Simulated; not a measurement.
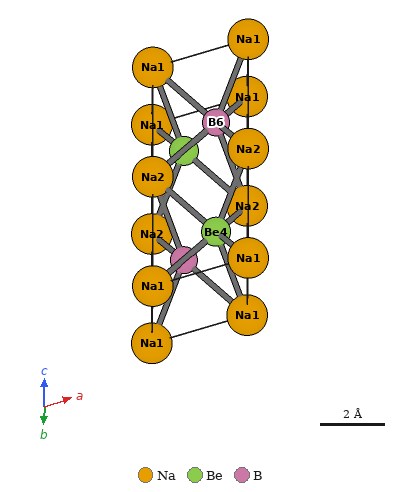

The input geometry (ball-and-stick view of the cell of the calculation, seen at an oblique angle; atoms are numbered from 1 in the order of the input). Near neighbours in the crystal (not all of them lie inside the picture): Na has 6 B at 2.82 Å and 6 Be at 2.82 Å; Be has 3 B at 1.98 Å and 6 Na at 2.82 Å; B has 3 Be at 1.98 Å and 6 Na at 2.82 Å.

**Run report: NaBeB, geometry relaxation (part 1 of 3)**

The run: geometry relaxation of NaBeB (6 atoms in the cell). Method and program: DFT with PBE, PAW plane waves, no spin polarisation.

The structure is a generated one, with these elements put on the sites of a known structure type; it need not be a known phase. It belongs to a series of runs on one base structure; here: semilocal partner. Figures and captions count atoms from 1; the log counts them from 0 in places.

The program's output
```
Warning: the atoms were moved onto the symmetric positions of the space group found under crystal.symmetry.tolerance 3.0e-4 (fractional; no operation is sought that the atoms, as they stand in a round, miss by more than twice it, and no atom is moved by as much as it), and the run uses the moved positions. Before a round's move an operation carried an atom to 2.28e-4 Å from where it should land, the largest such distance. Atom 2 (counting from 0) moved farthest, by 1.98e-4 Å; the longest move in fractions of the cell, of whichever atom, is 0.24 of the tolerance, in 1 round. To run the atoms as typed, lower crystal.symmetry.tolerance until the operations that they miss are no longer found, or set crystal.symmetry.detect: false (a key that needs symmetry detection or time reversal refuses this as the deck is read). The positions used, in the order of the run's atom list: position: [-1.849919956803392e-17, 0.0, 0.0]; position: [-1.849919956803392e-17, 0.0, 0.5]; position: [0.3333333333333333, 0.6666666666666666, 0.75]; position: [0.6666666666666666, 0.3333333333333333, 0.25]; position: [0.3333333333333333, 0.6666666666666666, 0.25]; position: [0.6666666666666666, 0.3333333333333333, 0.75]; The lattice was moved too: crystal.lattice misses the space group found at crystal.symmetry.tolerance 3.0e-4 in a digit that the deck types, which is why this is a warning: making the lattice exact moves one of its numbers by a whole unit of that number's last typed decimal, or more. The operation that it misses by the most changes a squared length by the fraction 1.50e-6. The run uses the lattice that is a stretch of the typed one, with no rotation, onto the one that keeps every operation to a double's rounding (on a very oblique basis the stretch itself rounds by more); the deck's lattice vector that moved farthest moved by 1.35e-6 Å. To run the lattice as typed, set crystal.symmetry.tolerance under 3.36e-7, the least fraction by which an operation that the lattice misses changes a squared length (the same key also sets how far an atom may lie from its image, so lowering it can lose operations that the atoms keep only within it), or set crystal.symmetry.detect: false, as for the atoms. crystal.lattice made exact, in Å and degrees: [[3.426914319500161, -2.8867513448576735e-7, 0.0], [-1.7134569097500805, 2.9677950016173686, 0.0], [0.0, 0.0, 8.027229]]. Pasted over the deck's crystal.lattice, beside positions in fractional coordinates, it runs the same cell (given as lengths and angles, that cell in the form's own orientation, a rigid turn of the misfit's size from the one run here, for which a checkpoint.post_process_only pass over this run's state can be refused: where this run relaxes nothing, give such a pass this deck's own crystal.lattice, as typed; behind a relaxation, as crystal.lattice, the state's own cell, identity.cell in its checkpoint.json), and a matrix so pasted ends this notice, except on a very skew basis of the lattice, where the rounding of the pasted numbers themselves can read as a misfit: the cell is then moved again, and that move is told again. The lattice as run is in this notice's lattice.as_run_ang field (Run.prep()["deck_notices"] in Python, the deck_notice line of an events file, deck_notices of dft run --dry-run=json, or deck_notices in record.json in the deck's checkpoint.write directory).
Warning: checkpoint.read: basis.xc_grid differs: saved 1, current 2 (points along each axis for each point of the dense box; where the key is left out runs that use forces, runs that use the stress, dielectric runs by a finite field, finite-displacement phonons, runs of phonons.displacement_patterns under a GGA or a meta-GGA, phonons by method: dfpt, dielectric runs by the response, runs on support functions, runs on PAW files under a meta-GGA or a hybrid on one, runs at kind: all_electron or under a hybrid on a GGA, runs under a text's formulas of a gradient, and runs on PAW files that evaluate rPW86 or Becke's exchange or LYP's correlation can take a finer level, which can go by the root key accuracy; a number is taken as typed: the saved number, typed, holds this deck to the state's level, where the deck is accepted there); the SCF iterates at this deck's level from the saved density; a trajectory continued from that state goes on on another energy surface; basis.xc_grid: 1, typed and accepted, keeps it on the saved one
Engine: dft, aarch64-unknown-linux-gnu
Pseudopotentials: kind: paw
Pseudopotential: Na, paw, valence charge 9, recommended cutoff 420 eV (normal), Na.paw
Pseudopotential: Be, paw, valence charge 2, recommended cutoff 420 eV (normal), Be.paw
Pseudopotential: B, paw, valence charge 3, recommended cutoff 420 eV (normal), B.paw
Functional definition: PBE
  parameter kappa = 0.804
  parameter beta = 0.06672455060314922
  exchange = pbe_x(kappa = kappa, mu = beta*pi^2/3)
  correlation = pbe_c(beta = beta)
Crystal: 6 atoms, lattice volume = 81.640 Å³
Basis set: ecut = 420 eV, 1611 PW (Γ), exchange–correlation on 48×48×108 points (8 copies of the dense FFT grid, shifted against one another)
Bands: 20, of which v1, the nominal top of the filled ones, is band 14 counted from 1 (13 counted from 0)
Symmetry: 24 space group operations
Space group: P63/mmc (ITA 194), of the structure as read, at distance tolerance 1.3e-3 Å
k-points: 48 of 484
Non-local potential: Na, projectors of the file, l = 0: 3, l = 1: 2, l = 2: 1
Non-local potential: Be, projectors of the file, l = 0: 2, l = 1: 2, l = 2: 1
Non-local potential: B, projectors of the file, l = 0: 2, l = 1: 2, l = 2: 1
PAW form: soft (Blöchl's): semilocal exchange-correlation on the pseudo side does not see the compensation charge
PAW one-centre angular grid: Na, 110 points (default); XC on 64 Gauss nodes
PAW one-centre angular grid: Be, 110 points (default); XC on 64 Gauss nodes
PAW one-centre angular grid: B, 110 points (default); XC on 64 Gauss nodes
Initial density: read from a saved state, or passed on in memory by an earlier SCF of this step, an earlier step, the calling program or the single point that the run made first
Initial wavefunctions: pseudopotential atomic-orbital guess
Functional: x = pbe(κ = 0.804, μ = 0.2195149727645171), c = pbe(β = 0.06672455060314922)
iter 1 solved again at ethr=4.98e-5 eV; its pass at ethr=3.10e-3 eV (dr2=1.39e-2 eV) is discarded
SCF iter   1: F=—  HF=-3465.520867 eV  |F-HF|=—  |Δ(HF+E_count)|=         —  Δρ=3.35e-3  dr2=1.40e-2  ethr=4.98e-5  ⟨swp⟩=1.0  Hψ=6153  notcnv=0
preconditioner: auto → Kerker (q_TF=auto, 2.283 Å⁻¹)  [metal: Δε(μ)=0.027 eV  Ē_g=7.124 eV  σ=0.100 eV  W_gap=0.07  n_scr=22 (ndim 8)  ℏωp=14.2 eV  f_vac=0.000  D(μ)=3.67/eV (n_scr^D=36)]
SCF iter   2: F=—  HF=-3465.518482 eV  |F-HF|=—  |Δ(HF+E_count)|=   2.38e-3  Δρ=1.85e-3  dr2=5.24e-3  ethr=4.98e-5  ⟨swp⟩=1.0  Hψ=960  notcnv=0
SCF iter   3: F=—  HF=-3465.516962 eV  |F-HF|=—  |Δ(HF+E_count)|=   1.52e-3  Δρ=3.23e-4  dr2=1.23e-4  ethr=1.87e-5  ⟨swp⟩=2.0  Hψ=1136  notcnv=0
SCF iter   4: F=—  HF=-3465.516949 eV  |F-HF|=—  |Δ(HF+E_count)|=   1.26e-5  Δρ=1.21e-4  dr2=1.00e-5  ethr=4.38e-7  ⟨swp⟩=2.6  Hψ=1547  notcnv=0
SCF iter   5: F=—  HF=-3465.516939 eV  |F-HF|=—  |Δ(HF+E_count)|=   1.04e-5  Δρ=2.84e-5  dr2=6.30e-7  ethr=3.57e-8  ⟨swp⟩=2.0  Hψ=1344  notcnv=0
SCF iter   6: F=-3465.516939 eV  HF=-3465.516939 eV  |F-HF|=2.64e-8  |Δ(HF+E_count)|=   3.69e-7  Δρ=7.20e-6  dr2=3.29e-8  ethr=3.57e-10  ⟨swp⟩=9.2  Hψ=6543  notcnv=0
SCF 1 converged in 6 iterations: F = -3465.516939 eV  dr2 = 3.29e-8
  Residual-converged pass: ⟨swp⟩=1.0  Hψ=1154  notcnv=0  max |occ|·‖R‖ = 7.0e-9 eV (tolerance 1.0e-8 eV)  dr2=3.29e-8  dr2_onsite=9.36e-10  max |Δocc| = 4.9e-11
  greatest PAW one-centre occupation: 0.999 electrons in one spin orbital (limit 2), on the Na atom at site 0 (counted from 0), in its partial waves of l = 0
relax step   1: F+E_penalty+E_count = -3465.51693930 eV  Δ(F+E_penalty+E_count) = +0.000e0 eV  max|allowed force component| = 2.479e-16 eV/Å  Δτ_max = 0.0000 Å  P = +1.246 GPa  Ω = 81.640 Å³  (6 SCF iters, dr2 threshold 1.00e-7 eV, accepted)
Crystal: 6 atoms, lattice volume = 71.538 Å³
Basis set: ecut = 420 eV, 1417 PW (Γ), exchange–correlation on 48×48×108 points (8 copies of the dense FFT grid, shifted against one another)
Initial density: handed on by an earlier stage of this run
Initial wavefunctions: those handed on with the density
iter 1 solved again at ethr=6.05e-4 eV; its pass at ethr=3.10e-3 eV (dr2=1.69e-1 eV) is discarded
SCF iter   1: F=—  HF=-3465.195116 eV  |F-HF|=—  |Δ(HF+E_count)|=         —  Δρ=1.06e-2  dr2=1.69e-1  ethr=6.05e-4  ⟨swp⟩=1.0  Hψ=5425  notcnv=0
preconditioner: auto → Kerker (q_TF=auto, 2.333 Å⁻¹)  [metal: Δε(μ)=0.006 eV  Ē_g=7.681 eV  σ=0.100 eV  W_gap=0.02  n_scr=10 (ndim 8)  ℏωp=15.2 eV  f_vac=0.000  D(μ)=3.45/eV (n_scr^D=36)]
SCF iter   2: F=—  HF=-3465.159911 eV  |F-HF|=—  |Δ(HF+E_count)|=   3.52e-2  Δρ=6.15e-3  dr2=6.60e-2  ethr=6.04e-4  ⟨swp⟩=1.0  Hψ=960  notcnv=0
SCF iter   3: F=—  HF=-3465.138128 eV  |F-HF|=—  |Δ(HF+E_count)|=   2.18e-2  Δρ=1.46e-3  dr2=2.02e-3  ethr=2.36e-4  ⟨swp⟩=2.0  Hψ=1471  notcnv=0
SCF iter   4: F=—  HF=-3465.137739 eV  |F-HF|=—  |Δ(HF+E_count)|=   3.89e-4  Δρ=3.48e-4  dr2=5.92e-5  ethr=7.23e-6  ⟨swp⟩=2.0  Hψ=1447  notcnv=0
SCF iter   5: F=—  HF=-3465.137784 eV  |F-HF|=—  |Δ(HF+E_count)|=   4.49e-5  Δρ=9.79e-5  dr2=4.61e-6  ethr=2.12e-7  ⟨swp⟩=2.2  Hψ=1425  notcnv=0
SCF iter   6: F=-3465.137784 eV  HF=-3465.137784 eV  |F-HF|=1.49e-7  |Δ(HF+E_count)|=   8.07e-7  Δρ=2.57e-5  dr2=2.84e-7  ethr=2.14e-9  ⟨swp⟩=10.1  Hψ=7845  notcnv=0
SCF 2 converged in 6 iterations: F = -3465.137784 eV  dr2 = 2.84e-7
[... from here on the iterations of each SCF are left out, up to the last one ...]
relax step   2: F+E_penalty+E_count = -3465.13778372 eV  Δ(F+E_penalty+E_count) = +3.792e-1 eV  max|allowed force component| = 2.066e-16 eV/Å  Δτ_max = 0.0000 Å  P = +11.675 GPa  Ω = 71.538 Å³  energy of the carried Pulay correction = +3.502e-3 eV  (6 SCF iters, dr2 threshold 6.00e-7 eV, accepted)
Crystal: 6 atoms, lattice volume = 64.908 Å³
Basis set: ecut = 420 eV, 1309 PW (Γ), exchange–correlation on 48×48×108 points (8 copies of the dense FFT grid, shifted against one another)
preconditioner: auto → Kerker (q_TF=auto, 2.372 Å⁻¹)  [metal: Δε(μ)=0.014 eV  Ē_g=17.478 eV  σ=0.100 eV  W_gap=0.03  n_scr=10 (ndim 8)  ℏωp=22.6 eV  f_vac=0.000  D(μ)=3.28/eV (n_scr^D=36)]
SCF 3 converged in 6 iterations: F = -3464.448446 eV  dr2 = 1.35e-7
relax step   3: F+E_penalty+E_count = -3464.44844620 eV  Δ(F+E_penalty+E_count) = +6.893e-1 eV  max|allowed force component| = 7.401e-17 eV/Å  Δτ_max = 0.0000 Å  P = +22.508 GPa  Ω = 64.908 Å³  energy of the carried Pulay correction = +6.056e-3 eV  (6 SCF iters, dr2 threshold 6.00e-7 eV, accepted)
Crystal: 6 atoms, lattice volume = 66.182 Å³
Basis set: ecut = 420 eV, 1333 PW (Γ), exchange–correlation on 48×48×108 points (8 copies of the dense FFT grid, shifted against one another)
preconditioner: auto → Kerker (q_TF=auto, 2.364 Å⁻¹)  [metal: Δε(μ)=0.042 eV  Ē_g=7.902 eV  σ=0.100 eV  W_gap=0.10  n_scr=10 (ndim 8)  ℏωp=15.8 eV  f_vac=0.000  D(μ)=3.10/eV (n_scr^D=36)]
SCF 4 converged in 6 iterations: F = -3464.617284 eV  dr2 = 6.80e-9
relax step   4: F+E_penalty+E_count = -3464.61728441 eV  Δ(F+E_penalty+E_count) = -1.688e-1 eV  max|allowed force component| = 1.049e-16 eV/Å  Δτ_max = 0.0000 Å  P = +19.896 GPa  Ω = 66.182 Å³  energy of the carried Pulay correction = +5.543e-3 eV  (6 SCF iters, dr2 threshold 6.00e-7 eV, accepted)
Crystal: 6 atoms, lattice volume = 66.079 Å³
preconditioner: auto → Kerker (q_TF=auto, 2.365 Å⁻¹)  [metal: Δε(μ)=0.047 eV  Ē_g=7.913 eV  σ=0.100 eV  W_gap=0.12  n_scr=10 (ndim 8)  ℏωp=15.8 eV  f_vac=0.000  D(μ)=3.17/eV (n_scr^D=36)]
SCF 5 converged in 6 iterations: F = -3464.605541 eV  dr2 = 2.35e-10
relax step   5: F+E_penalty+E_count = -3464.60554128 eV  Δ(F+E_penalty+E_count) = +1.174e-2 eV  max|allowed force component| = 1.481e-16 eV/Å  Δτ_max = 0.0000 Å  P = +19.935 GPa  Ω = 66.079 Å³  energy of the carried Pulay correction = +5.580e-3 eV  (6 SCF iters, dr2 threshold 6.00e-7 eV, accepted)
Crystal: 6 atoms, lattice volume = 65.655 Å³
Basis set: ecut = 420 eV, 1295 PW (Γ), exchange–correlation on 48×48×108 points (8 copies of the dense FFT grid, shifted against one another)
preconditioner: auto → Kerker (q_TF=auto, 2.367 Å⁻¹)  [metal: Δε(μ)=0.019 eV  Ē_g=7.930 eV  σ=0.100 eV  W_gap=0.05  n_scr=10 (ndim 8)  ℏωp=15.9 eV  f_vac=0.000  D(μ)=3.16/eV (n_scr^D=36)]
SCF 6 converged in 6 iterations: F = -3464.556051 eV  dr2 = 3.08e-9
relax step   6: F+E_penalty+E_count = -3464.55605100 eV  Δ(F+E_penalty+E_count) = +4.949e-2 eV  max|allowed force component| = 1.851e-16 eV/Å  Δτ_max = 0.0000 Å  P = +20.038 GPa  Ω = 65.655 Å³  energy of the carried Pulay correction = +5.732e-3 eV  (6 SCF iters, dr2 threshold 4.99e-7 eV, accepted)
Crystal: 6 atoms, lattice volume = 64.904 Å³
Basis set: ecut = 420 eV, 1283 PW (Γ), exchange–correlation on 48×48×108 points (8 copies of the dense FFT grid, shifted against one another)
preconditioner: auto → Kerker (q_TF=auto, 2.372 Å⁻¹)  [metal: Δε(μ)=0.011 eV  Ē_g=7.939 eV  σ=0.100 eV  W_gap=0.03  n_scr=10 (ndim 8)  ℏωp=16.0 eV  f_vac=0.000  D(μ)=2.72/eV (n_scr^D=24)]
SCF 7 converged in 6 iterations: F = -3464.466035 eV  dr2 = 6.31e-9
relax step   7: F+E_penalty+E_count = -3464.46603499 eV  Δ(F+E_penalty+E_count) = +9.002e-2 eV  max|allowed force component| = 6.746e-17 eV/Å  Δτ_max = 0.0000 Å  P = +20.128 GPa  Ω = 64.904 Å³  energy of the carried Pulay correction = +6.003e-3 eV  (6 SCF iters, dr2 threshold 1.27e-7 eV, accepted)
Crystal: 6 atoms, lattice volume = 65.139 Å³
preconditioner: auto → Kerker (q_TF=auto, 2.370 Å⁻¹)  [metal: Δε(μ)=0.023 eV  Ē_g=7.910 eV  σ=0.100 eV  W_gap=0.06  n_scr=10 (ndim 8)  ℏωp=15.9 eV  f_vac=0.000  D(μ)=2.81/eV (n_scr^D=24)]
SCF 8 converged in 6 iterations: F = -3464.495236 eV  dr2 = 3.14e-10
relax step   8: F+E_penalty+E_count = -3464.49523645 eV  Δ(F+E_penalty+E_count) = -2.920e-2 eV  max|allowed force component| = 1.049e-16 eV/Å  Δτ_max = 0.0000 Å  P = +19.990 GPa  Ω = 65.139 Å³  energy of the carried Pulay correction = +5.915e-3 eV  (6 SCF iters, dr2 threshold 7.56e-8 eV, rejected (line search))
```

Cost: the run behind this (6 atoms in its input) took 1.8 min of wall time on 2 threads (processor not recorded). The program was a development build.
